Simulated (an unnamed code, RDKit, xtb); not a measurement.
# C3H8O2Si: which of the isomers drawn lies lowest?

Which of a sample of isomers of C3H8O2Si is the most stable in the gas at 298.15 K, and what are its properties? The sample is small against all isomers, and the most stable one of this formula need not be in it.

The funnel: GFN2-xTB relaxations, single points with a density functional, relaxations at B3LYP/def2-SVP, harmonic vibrations (at GFN2-xTB), and a last energy at a higher level. All values are calculated.

### Step 1. Candidates

Isomers were taken from a list of plausible structures; this is a sample, not all of them. That gives 4 candidates.

```tsv
label	SMILES	spin
c005	C[Si@@H](O)CC=O	singlet
c207	O=CC[SiH2]CO	singlet
c429	C[Si@@H](C=O)CO	singlet
c829	C[Si](C)(O)C=O	singlet
```

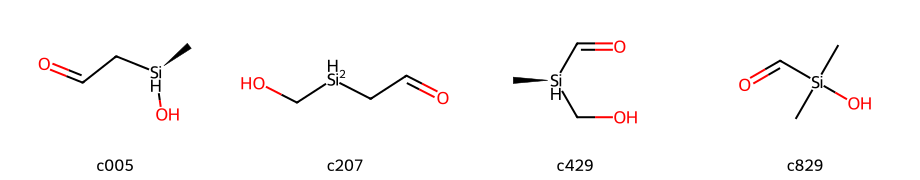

Structural formulas of the candidates.

Candidates are built by distance geometry, with a force field where one applies, in up to four conformers (letters a to d).

### Step 2. First filter: tight binding

All 14 starts are relaxed the same way. One of them, c829a (taken from a list of positional isomers, embedded by distance geometry and MMFF94), in full:

File start.xyz:

```xyz
14
c829a
C     -1.365753     1.371104    -1.124755
C      0.751570    -0.763821    -0.495991
C     -0.565076     0.894770     1.770463
O     -2.057400    -1.087085     0.208896
O     -1.185994     0.507718     2.740745
Si    -0.879502     0.062580     0.138223
H     -0.566158     2.149200    -1.250376
H     -1.560135     0.907023    -2.143522
H     -2.266186     1.850706    -0.824386
H      0.559755    -1.287401    -1.508566
H      1.546194    -0.045358    -0.558167
H      1.053310    -1.564793     0.218112
H     -2.449504    -1.187277     1.107257
H      0.262911     1.652678     1.810598
```

On the command line:

```console
$ xtb start.xyz --gfn 2 --opt
```

The log of the run (excerpt; [...] marks lines left out):

```text
* xtb version 6.7.1
[...]
          :  # basis functions                  38          :
[...]
          :  # electrons                        36          :
[...]
          :  Hamiltonian                  GFN2-xTB          :
[...]
          :  net charge                          0          :
          :  unpaired electrons                  0          :
[...]
   *** convergence criteria satisfied after 13 iterations ***
[...]
   *** GEOMETRY OPTIMIZATION CONVERGED AFTER 9 ITERATIONS ***
[...]
   *** convergence criteria satisfied after 3 iterations ***
[...]
         ::                     SUMMARY                     ::
         :::::::::::::::::::::::::::::::::::::::::::::::::::::
         :: total energy             -20.353290845794 Eh    ::
         :: gradient norm              0.000600899296 Eh/a0 ::
         :: HOMO-LUMO gap              2.514027308684 eV    ::
         ::.................................................::
         :: SCC energy               -20.573162852913 Eh    ::
         :: -> isotropic ES            0.059020489038 Eh    ::
         :: -> anisotropic ES          0.002475742427 Eh    ::
         :: -> anisotropic XC          0.005897938199 Eh    ::
         :: -> dispersion             -0.008232547635 Eh    ::
         :: repulsion energy           0.219872007119 Eh    ::
         :: add. restraining           0.000000000000 Eh    ::
         :: total charge              -0.000000000000 e     ::
         :::::::::::::::::::::::::::::::::::::::::::::::::::::
[...]
        18        2.0000           -0.3701383             -10.0720 (HOMO)
        19                         -0.2777495              -7.5579 (LUMO)
[...]
     #   Z          covCN         q      C6AA      α(0)
     1   6 C        3.649    -0.206    24.960     7.177
     2   6 C        3.649    -0.206    24.960     7.177
     3   6 C        2.647     0.093    25.912     8.328
     4   8 O        1.575    -0.452    21.933     6.319
     5   8 O        0.860    -0.343    20.576     6.082
     6  14 Si       3.398     0.525   106.313    20.308
     7   1 H        0.925     0.038     2.470     2.458
     8   1 H        0.925     0.044     2.395     2.420
     9   1 H        0.925     0.044     2.394     2.419
    10   1 H        0.925     0.044     2.394     2.420
    11   1 H        0.925     0.038     2.470     2.458
    12   1 H        0.925     0.044     2.393     2.419
    13   1 H        0.810     0.329     0.639     1.255
    14   1 H        0.922     0.007     2.943     2.683
[...]
     #   Z sym  total        # sym  WBO       # sym  WBO       # sym  WBO
 ---------------------------------------------------------------------------
     1   6 C    3.985 --     7 H    0.988     8 H    0.987     9 H    0.984
                             6 Si   0.891
     2   6 C    3.985 --    11 H    0.988    10 H    0.987    12 H    0.984
                             6 Si   0.891
     3   6 C    3.826 --     5 O    1.968    14 H    0.951     6 Si   0.780
     4   8 O    2.211 --     6 Si   1.222    13 H    0.869
     5   8 O    2.077 --     3 C    1.968
     6  14 Si   3.896 --     4 O    1.222     1 C    0.891     2 C    0.891
                             3 C    0.780
     7   1 H    0.999 --     1 C    0.988
     8   1 H    0.998 --     1 C    0.987
     9   1 H    0.998 --     1 C    0.984
    10   1 H    0.998 --     2 C    0.987
[...]
molecular dipole:
                 x           y           z       tot (Debye)
 q only:        0.216      -0.018      -0.745
   full:        0.396       0.185      -0.656       2.003
molecular quadrupole (traceless):
[...]
          | TOTAL ENERGY              -20.353290845794 Eh   |
          | GRADIENT NORM               0.000600899296 Eh/α |
          | HOMO-LUMO GAP               2.514027308684 eV   |
           -------------------------------------------------
[...]
```

### Step 3. What the search left

14 of the 14 relaxations converged. 14 distinct structures remain:

```tsv
label	start	SMILES after	spin	energy (kcal/mol)
c005a	drawn	C[Si@@H](O)CC=O	singlet	0.0
c005c	drawn	C[Si@@H](O)CC=O	singlet	1.7
c005d	drawn	C[Si@@H](O)CC=O	singlet	2.3
c005b	drawn	C[Si@@H](O)CC=O	singlet	4.3
c829a	drawn	C[Si](C)(O)C=O	singlet	20.0
c829b	drawn	C[Si](C)(O)C=O	singlet	20.3
c207a	drawn	O=CC[SiH2]CO	singlet	40.2
c207d	drawn	O=CC[SiH2]CO	singlet	42.5
c207c	drawn	O=CC[SiH2]CO	singlet	42.6
c207b	drawn	O=CC[SiH2]CO	singlet	43.9
c429a	drawn	C[Si@@H](C=O)CO	singlet	57.8
c429c	drawn	C[Si@@H](C=O)CO	singlet	59.3
c429b	drawn	C[Si@@H](C=O)CO	singlet	59.4
c429d	drawn	C[Si@@H](C=O)CO	singlet	59.6
```

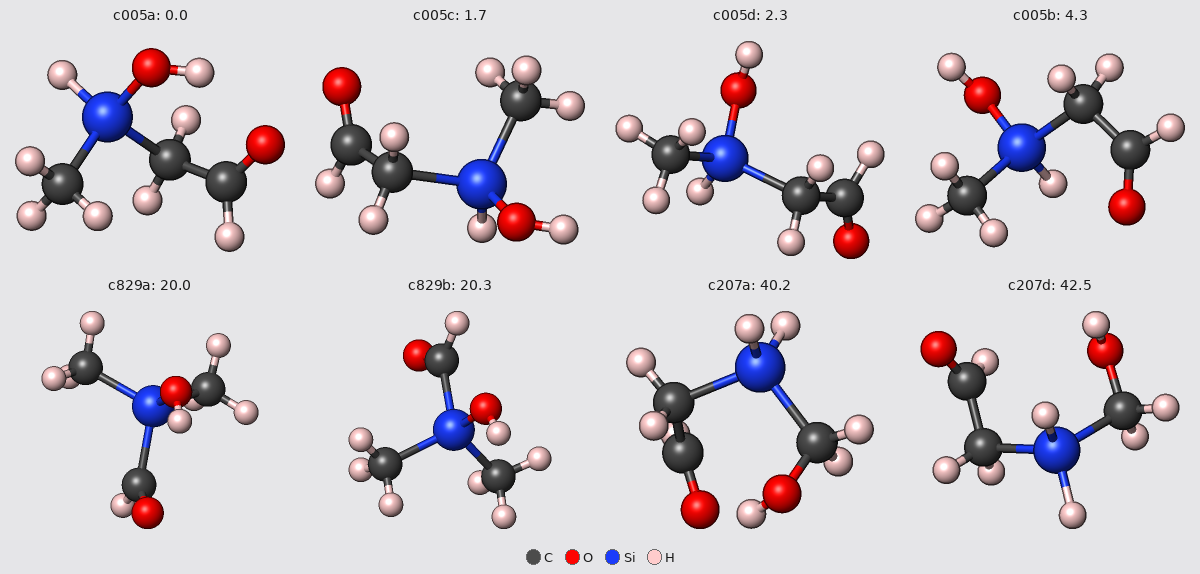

The 8 lowest minima that did not fall apart, with their GFN2-xTB energies in kcal/mol.

### Step 4. Screening with a density functional

A choice of the minima (the low ones first, few conformers of a pattern, up to a cap) and the lowest that fell apart get a single point at r2SCAN-D4/def2-SVP on the tight-binding geometry, and one at HF/STO-3G for comparison. The lowest singlets are also tried as triplets at the same geometry (label ending in t). Within 40 kcal/mol but not screened, among others: c005d, c005b. The first, c005a:

File input.yaml:

```yaml
crystal:
  periodic: [false, false, false]
  atoms:
    - symbol: C
      position_ang: [-1.244036, -1.770809, 0.350815]
    - symbol: C
      position_ang: [-0.533634, 0.227212, -1.948505]
    - symbol: C
      position_ang: [0.371053, 1.029005, -1.120831]
    - symbol: O
      position_ang: [-2.397325, 0.901822, 0.116376]
    - symbol: O
      position_ang: [0.083783, 2.099337, -0.630852]
    - symbol: Si
      position_ang: [-1.933703, -0.385938, -0.746464]
    - symbol: H
      position_ang: [-0.362933, -1.446398, 0.899694]
    - symbol: H
      position_ang: [-1.986030, -2.079387, 1.080508]
    - symbol: H
      position_ang: [-0.969987, -2.648414, -0.226364]
    - symbol: H
      position_ang: [-3.075136, -0.800512, -1.557943]
    - symbol: H
      position_ang: [-1.843168, 1.688660, 0.111849]
    - symbol: H
      position_ang: [-1.038790, 0.859942, -2.674405]
    - symbol: H
      position_ang: [-0.025783, -0.585676, -2.453445]
    - symbol: H
      position_ang: [1.348883, 0.560690, -0.892462]
basis:
  gaussian: {orbitals: def2-SVP}
hamiltonian: {xc: r2scan, dispersion: d4}
scf: {lower_state_search: off}
output: {orbitals: {seedname: orbitals}}
```

On the command line:

```console
$ dft run input.yaml --threads 2 --pin off --max-ram 5220MiB --events-out events.jsonl --progress --plain --runs-dir runs
```

The log of the run (excerpt; [...] marks lines left out):

```text
Warning: RAYON_NUM_THREADS=2 ignored (pool sized by the plan → 2); use --threads N
Functional definition: r2SCAN
  name "r2SCAN"
[...]
1420 factors; their error is unknown
[...]
mean field -15201.73195587 eV, -558.6533452741 hartree, gradient 5.5e-6 eV, S^2 0.000000; 0 other end points of the search recorded, 0 dependent functions left out
reference -15201.73196623 eV, -558.6533456549 hartree; 28, 28 occupied and 100, 100 virtual orbitals, 1420 factors
Total energy: -15201.81240893 eV, -558.6563018697 hartree
Checks for a lower state left out: stability, starts, cluster_reference, orbital_swaps, neighbouring_geometries, increment
```

Wall time 1.6 s (2 threads of Intel Xeon 6975P-C (Granite Rapids), shared host); peak memory 0.17 GiB.

Relative energies in kcal/mol, each column from its lowest structure that stays in one piece:

```tsv
label	SMILES	spin	GFN2-xTB	HF/STO-3G	r2SCAN-D4/def2-SVP
c005a	C[Si@@H](O)CC=O	singlet	0.0	8.5	0.0
c005c	C[Si@@H](O)CC=O	singlet	1.7	8.0	2.6
c829a	C[Si](C)(O)C=O	singlet	20.0	0.0	4.1
c829b	C[Si](C)(O)C=O	singlet	20.3	0.5	5.8
c829at	C[Si](C)(O)C=O	triplet	–	–	58.3
c005at	C[Si@@H](O)CC=O	triplet	–	–	83.2
```

Measured from c005a, GFN2-xTB misplaces c829a by 16 kcal/mol against r2SCAN-D4/def2-SVP, so minima dropped on its energies alone could hide the lowest isomer.

### Step 5. Refinement at B3LYP/def2-SVP

3 candidates are relaxed at B3LYP/def2-SVP (chosen among the lowest in one piece, one conformer a pattern, with other spins of them). The first, c005a:

File input.yaml:

```yaml
crystal:
  periodic: [false, false, false]
  atoms:
    - {symbol: C, position_ang: [-1.244036, -1.770809, 0.350815]}
    - {symbol: C, position_ang: [-0.533634, 0.227212, -1.948505]}
    - {symbol: C, position_ang: [0.371053, 1.029005, -1.120831]}
    - {symbol: O, position_ang: [-2.397325, 0.901822, 0.116376]}
    - {symbol: O, position_ang: [0.083783, 2.099337, -0.630852]}
    - {symbol: Si, position_ang: [-1.933703, -0.385938, -0.746464]}
    - {symbol: H, position_ang: [-0.362933, -1.446398, 0.899694]}
    - {symbol: H, position_ang: [-1.986030, -2.079387, 1.080508]}
    - {symbol: H, position_ang: [-0.969987, -2.648414, -0.226364]}
    - {symbol: H, position_ang: [-3.075136, -0.800512, -1.557943]}
    - {symbol: H, position_ang: [-1.843168, 1.688660, 0.111849]}
    - {symbol: H, position_ang: [-1.038790, 0.859942, -2.674405]}
    - {symbol: H, position_ang: [-0.025783, -0.585676, -2.453445]}
    - {symbol: H, position_ang: [1.348883, 0.560690, -0.892462]}
basis:
  gaussian: {orbitals: def2-SVP}
magnetization: {spin_polarized: false}
hamiltonian: {xc: {name: B3LYP}}
scf: {lower_state_search: "off"}
relax: {f_tol: 0.006}
```

On the command line:

```console
$ dft run input.yaml --threads 2 --pin off --max-ram 5220MiB --events-out events.jsonl --progress --plain --runs-dir runs
```

The log of the run (excerpt; [...] marks lines left out):

```text
Warning: RAYON_NUM_THREADS=2 ignored (pool sized by the plan → 2); use --threads N
[...]
Functional definition: B3LYP
  name "B3LYP"
[...]
1380 factors; integrals over basis functions are off by at most 4.1e-4 eV
[...]
mean field -15207.04803395 eV, -558.8487075403 hartree, gradient 8.2e-6 eV, S^2 0.000000; 0 other end points of the search recorded, 0 dependent functions left out
[...]
reference -15207.04829050 eV, -558.8487169685 hartree; 28, 28 occupied and 100, 100 virtual orbitals, 1380 factors
relax step   1: F+E_penalty+E_count = -15207.04803395 eV  Δ(F+E_penalty+E_count) = +0.000e0 eV  max|allowed force component| = 1.025e0 eV/Å  Δτ_max = 0.0000 Å  (16 SCF iters, accepted)
[...]
relax step   5: F+E_penalty+E_count = -15207.17115655 eV  Δ(F+E_penalty+E_count) = -1.238e-2 eV  max|allowed force component| = 1.972e-1 eV/Å  Δτ_max = 0.0692 Å  (21 SCF iters, accepted)
[...]
Atom 5 at    -1.933650    -0.410826    -0.750581 Å, force     0.001922    -0.000260    -0.000641 eV/Å
Atom 6 at    -0.454996    -1.413541     1.003715 Å, force     0.000131     0.000281     0.000540 eV/Å
Atom 7 at    -2.101167    -2.085253     1.074061 Å, force    -0.000391    -0.000501     0.000512 eV/Å
Atom 8 at    -0.971824    -2.644897    -0.185157 Å, force     0.000588    -0.000736    -0.000260 eV/Å
Atom 9 at    -3.036750    -0.942475    -1.598036 Å, force     0.000871     0.000354     0.000352 eV/Å
Atom 10 at    -1.802321     1.625986     0.129683 Å, force     0.000993    -0.000182    -0.000960 eV/Å
Atom 11 at    -1.066152     0.895562    -2.616709 Å, force     0.000316     0.002050    -0.002550 eV/Å
Atom 12 at    -0.048068    -0.568952    -2.489027 Å, force    -0.000373    -0.000646    -0.000776 eV/Å
Atom 13 at     1.529354     0.755277    -1.228908 Å, force    -0.001202     0.000298     0.000112 eV/Å
Dipole moment:     0.349460    -0.407643    -0.334455 e Å
Checks for a lower state left out: stability, starts, cluster_reference, orbital_swaps, neighbouring_geometries, increment
```

Wall time 37 s (2 threads of Intel Xeon 6975P-C (Granite Rapids), shared host); peak memory 0.29 GiB.

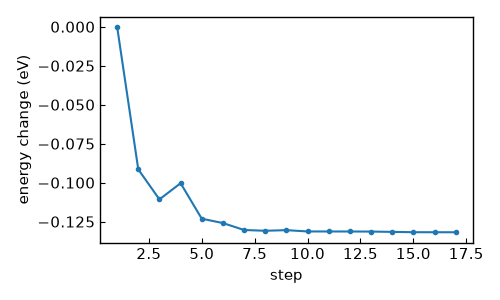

Energy along the run, all evaluated steps.

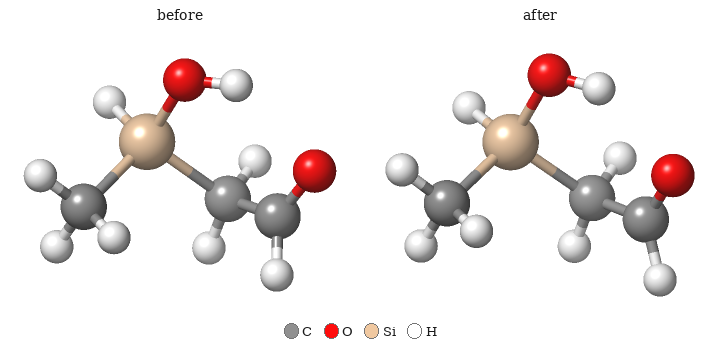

Before and after, at one scale.

After the run. Bond lengths: C2–C3 1.497 Å, C3–O5 1.215 Å, C1–Si6 1.877 Å, C2–Si6 1.925 Å, O4–Si6 1.664 Å, C1–H7 1.102 Å, C1–H8 1.102 Å, C1–H9 1.103 Å, Si6–H10 1.489 Å, O4–H11 0.974 Å, C2–H12 1.105 Å, C2–H13 1.101 Å, C3–H14 1.120 Å. Some angles: C2–C3–O5 123.7°, C3–C2–Si6 110.8°, C1–Si6–C2 111.1°, C1–Si6–O4 112.9°, C2–Si6–O4 105.6°, C2–C3–H14 116.8°, O5–C3–H14 119.5°, C3–C2–H12 108.1°, C3–C2–H13 111.9°, Si6–C2–H12 103.8°.

### Step 6. Ranking at B3LYP/def2-SVP

```tsv
label	spin	r2SCAN-D4/def2-SVP (kcal/mol)	B3LYP/def2-SVP, relaxed (kcal/mol)	time
c005a	singlet	0.0	0.0	37 s
c829a	singlet	4.1	3.3	21 s
c829at	triplet	58.3	56.4	1.7 min
```

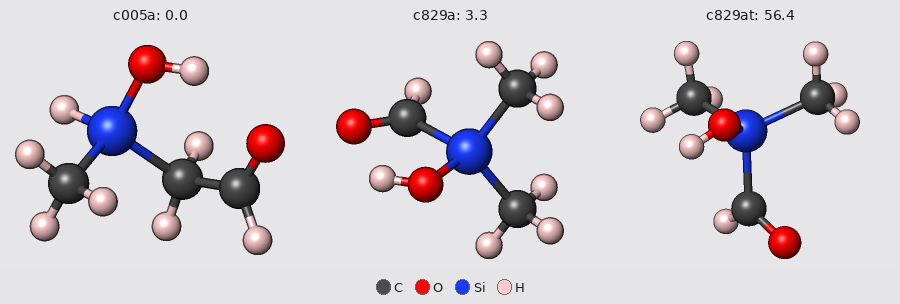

The relaxed structures, with energies at B3LYP/def2-SVP in kcal/mol.

### Step 7. Vibrations and thermal terms

The lowest few in one piece go on as finalists. In this search the thermal terms come from GFN2-xTB at its own nearest minimum. The first, c005a:

File start.xyz:

```xyz
14
c005a
C     -1.300687    -1.762013     0.388543
C     -0.537244     0.229755    -1.910797
C      0.452555     1.052938    -1.146117
O     -2.479594     0.928588     0.072764
O      0.143738     1.989386    -0.435462
Si    -1.933650    -0.410826    -0.750581
H     -0.454996    -1.413541     1.003715
H     -2.101167    -2.085253     1.074061
H     -0.971824    -2.644897    -0.185157
H     -3.036750    -0.942475    -1.598036
H     -1.802321     1.625986     0.129683
H     -1.066152     0.895562    -2.616709
H     -0.048068    -0.568952    -2.489027
H      1.529354     0.755277    -1.228908
```

On the command line:

```console
$ xtb start.xyz --gfn 2 --ohess tight
```

The log of the run (excerpt; [...] marks lines left out):

```text
* xtb version 6.7.1
[...]
          :  # basis functions                  38          :
[...]
          :  # electrons                        36          :
[...]
          :  Hamiltonian                  GFN2-xTB          :
[...]
          :  net charge                          0          :
          :  unpaired electrons                  0          :
[...]
   *** convergence criteria satisfied after 13 iterations ***
[...]
   *** GEOMETRY OPTIMIZATION CONVERGED AFTER 15 ITERATIONS ***
[...]
   *** convergence criteria satisfied after 3 iterations ***
[...]
         ::                     SUMMARY                     ::
         :::::::::::::::::::::::::::::::::::::::::::::::::::::
         :: total energy             -20.385146842236 Eh    ::
         :: gradient norm              0.000332604498 Eh/a0 ::
         :: HOMO-LUMO gap              3.801289068572 eV    ::
         ::.................................................::
         :: SCC energy               -20.604527618746 Eh    ::
         :: -> isotropic ES            0.064257016671 Eh    ::
         :: -> anisotropic ES          0.002502015396 Eh    ::
         :: -> anisotropic XC          0.003706971137 Eh    ::
         :: -> dispersion             -0.008645530320 Eh    ::
         :: repulsion energy           0.219380776510 Eh    ::
         :: add. restraining           0.000000000000 Eh    ::
         :: total charge              -0.000000000000 e     ::
         :::::::::::::::::::::::::::::::::::::::::::::::::::::
[...]
        18        2.0000           -0.3946047             -10.7377 (HOMO)
        19                         -0.2549102              -6.9365 (LUMO)
[...]
molecular dipole:
                 x           y           z       tot (Debye)
 q only:       -0.370      -0.968      -0.303
   full:        0.172      -1.015      -0.433       2.838
molecular quadrupole (traceless):
[...]
          | TOTAL ENERGY              -20.385146842264 Eh   |
          | TOTAL ENTHALPY            -20.271030976881 Eh   |
          | TOTAL FREE ENERGY         -20.313828990134 Eh   |
          | GRADIENT NORM               0.000331987214 Eh/α |
[...]
```

### Step 8. Thermal terms of the finalists

As xtb prints them, at 298.15 K, with its own treatment of low modes:

```tsv
label	SMILES	spin	lowest mode (cm⁻¹)	zero-point (kcal/mol)	G − E (kcal/mol)
c005a	C[Si@@H](O)CC=O	singlet	52	65.5	44.8
c829a	C[Si](C)(O)C=O	singlet	47	65.7	43.9
c829at	C[Si](C)(O)C=O	triplet	65	64.6	42.6
```

### Step 9. Energies at the top level

Single points at CCSD(T)/def2-SVP + MP2/def2-TZVPP - MP2/def2-SVP on the refined geometries decide the order.

c005a, CCSD(T)/def2-SVP:

File input.yaml:

```yaml
basis:
  gaussian:
    orbitals: def2-SVP
crystal:
  periodic: [false, false, false]
  atoms:
    - {symbol: C, position_ang: [-1.300687, -1.762013, 0.388543]}
    - {symbol: C, position_ang: [-0.537244, 0.229755, -1.910797]}
    - {symbol: C, position_ang: [0.452555, 1.052938, -1.146117]}
    - {symbol: O, position_ang: [-2.479594, 0.928588, 0.072764]}
    - {symbol: O, position_ang: [0.143738, 1.989386, -0.435462]}
    - {symbol: Si, position_ang: [-1.933650, -0.410826, -0.750581]}
    - {symbol: H, position_ang: [-0.454996, -1.413541, 1.003715]}
    - {symbol: H, position_ang: [-2.101167, -2.085253, 1.074061]}
    - {symbol: H, position_ang: [-0.971824, -2.644897, -0.185157]}
    - {symbol: H, position_ang: [-3.036750, -0.942475, -1.598036]}
    - {symbol: H, position_ang: [-1.802321, 1.625986, 0.129683]}
    - {symbol: H, position_ang: [-1.066152, 0.895562, -2.616709]}
    - {symbol: H, position_ang: [-0.048068, -0.568952, -2.489027]}
    - {symbol: H, position_ang: [1.529354, 0.755277, -1.228908]}
correlation:
  method: ccsd_t
  frozen_orbitals: {Si: 5, H: 0, O: 1, C: 1}
```

On the command line:

```console
$ dft run input.yaml --threads 2 --pin off --max-ram 5220MiB --events-out events.jsonl --progress --plain --runs-dir runs
```

The log of the run (excerpt; [...] marks lines left out):

```text
Warning: RAYON_NUM_THREADS=2 ignored (pool sized by the plan → 2); use --threads N
Functional definition: HF
  name "HF"
[...]
1279 factors; integrals over basis functions are off by at most 1.5e-3 eV
[...]
mean field -15148.00803864 eV, -556.6790277313 hartree, gradient 2.5e-6 eV, S^2 0.000000; 0 other end points of the search recorded, 0 dependent functions left out
10 core orbitals not correlated: weight in the atoms' cores, before any rotation towards them, 1.000 or more for the frozen orbitals, at most 0.000 for the correlated occupied ones
reference -15148.00803864 eV, -556.6790277313 hartree; 18, 18 occupied and 100, 100 virtual orbitals, 1279 factors
second order -23.98558312 eV of doubles, -0.00000000 eV of singles
cycle   1  -24.65123249 eV  change   -6.7e-1 eV  update   1.2e-1
[...]
cycle  10  -25.46963934 eV  change    5.6e-7 eV  update   2.6e-5
perturbative correction -0.74988310 eV, -0.0275576958 hartree
Total energy: -15174.22756108 eV, -557.6425774087 hartree
```

Wall time 11 s (2 threads of Intel Xeon 6975P-C (Granite Rapids), shared host); peak memory 0.88 GiB.

(Part 1 of 2 ends here.)
